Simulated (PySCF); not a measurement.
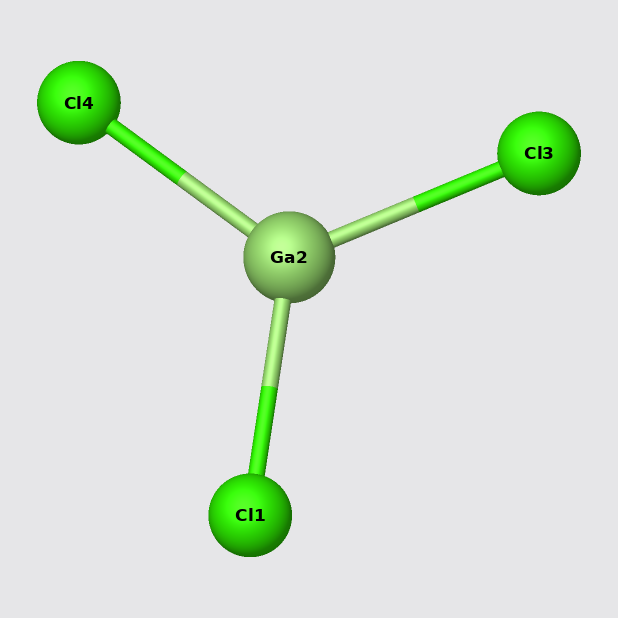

The geometry was computed by an optimisation with GFN2-xTB. No frequency run is at hand to confirm it as a minimum. Properties computed with delta-SCF UKS SCAN, pcX-2 on the ionised atom, pcseg-1 elsewhere, spin-free X2C (PySCF 2.14.0).

Give the core-electron binding energies (to vacuum; p and d levels without spin–orbit splitting) of Cl1 1s, Cl1 2p.

```csv
atom,level,binding energy (eV)
Cl1,1s,2829.1
Cl1,2p,207.0
```

The geometry is semi-empirical. Around Ga such bond lengths and angles can be off by a tenth of an ångström or more and by several degrees, and values that hang on the shape move with them.

Cost: the PySCF run behind this (4 atoms in its input) needed 4.8 s on one thread (processor not recorded).
